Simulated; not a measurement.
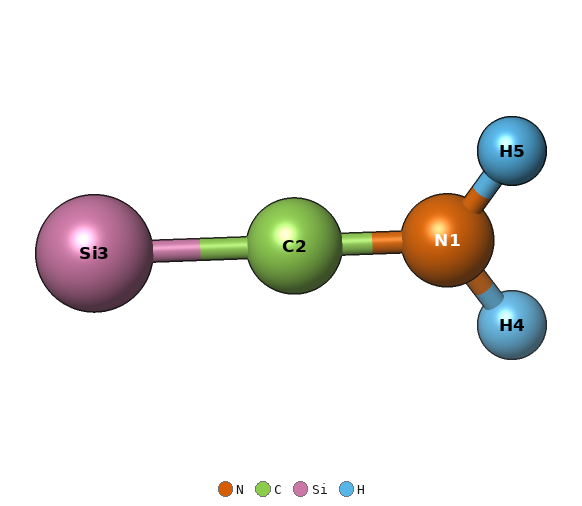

Numbered structure. State: neutral, doublet. Computed geometry: PBE-D4/def2-SVP optimisation. No frequency run is at hand to confirm it as a minimum.

Question: How are the neighbours of atom 1 arranged?

Answer: N1 has 3 neighbours (C2 at 1.31, H4 at 1.03, H5 at 1.03 Å); the arrangement is trigonal planar.

Question: How are the neighbours of atom 2 arranged?

Answer: C2 has 2 neighbours (N1 at 1.31, Si3 at 1.72 Å); the arrangement is linear.

Run time: the run behind this (5 atoms in its input) needed 12 s of wall time on 2 threads of Arm Neoverse V1. The host was shared with other jobs. The program was a development build.
